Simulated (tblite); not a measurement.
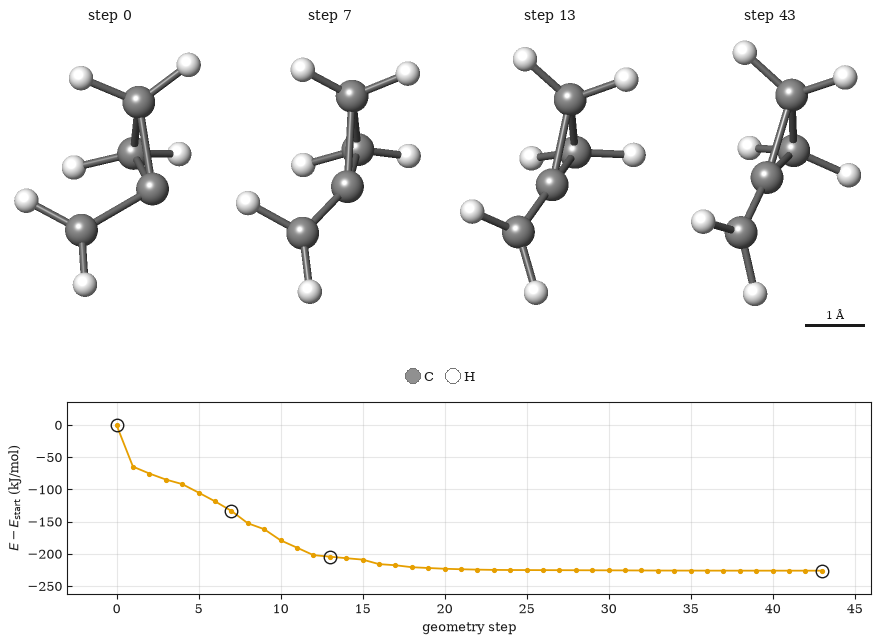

Frames of a relaxation of C4H6 (charge +1, multiplicity 2), marked on the history of the run. Style: ball-and-stick. Shown from a free direction.

Computed with GFN2-xTB geometry optimisation, gas phase (tblite). 

Q: What happens along the run?

A: The energy falls by 226.0 kJ/mol in 43 geometry steps. The atom that moves furthest after the best rigid fit is an H atom (1.18 Å). Largest moves by element: H 1.18 Å, C 0.81 Å. Near-neighbour distances that change, for instance: C–C 1.518 → 1.302 Å, C–C 1.536 → 1.492 Å, C–H 1.126 → 1.083 Å, C–H 1.056 → 1.089 Å. Bond angles that change, for instance: C–C–C 110.2° → 150.2°, C–C–C 111.6° → 150.3°, H–C–H 120.9° → 113.3°. Cost: 0.14 s on 1 thread of Arm Neoverse V1 (shared host). From step 0 to 7: a C atom moves most (0.46 Å), energy −133.2 kJ/mol. From step 7 to 13: an H atom moves most (0.62 Å), energy −71.1 kJ/mol. From step 13 to 43: an H atom moves most (0.39 Å), energy −21.7 kJ/mol.

| step | E − E(0), kJ/mol |
| --- | --- |
| 0 | 0.00 |
| 1 | -64.52 |
| 2 | -75.20 |
| 3 | -84.53 |
| 4 | -91.61 |
| 5 | -104.82 |
| 6 | -118.34 |
| 7 | -133.22 |
| 8 | -152.38 |
| 9 | -161.60 |
| 10 | -178.85 |
| 12 | -201.84 |
| 13 | -204.27 |
| 15 | -208.81 |
| 17 | -217.56 |
| 19 | -221.83 |
| 20 | -223.01 |
| 22 | -224.39 |
| 24 | -224.97 |
| 26 | -225.14 |
| 27 | -225.22 |
| 29 | -225.38 |
| 31 | -225.57 |
| 33 | -225.78 |
| 34 | -225.84 |
| 36 | -225.92 |
| 38 | -225.97 |
| 40 | -225.98 |
| 41 | -225.98 |
| 43 | -225.99 |
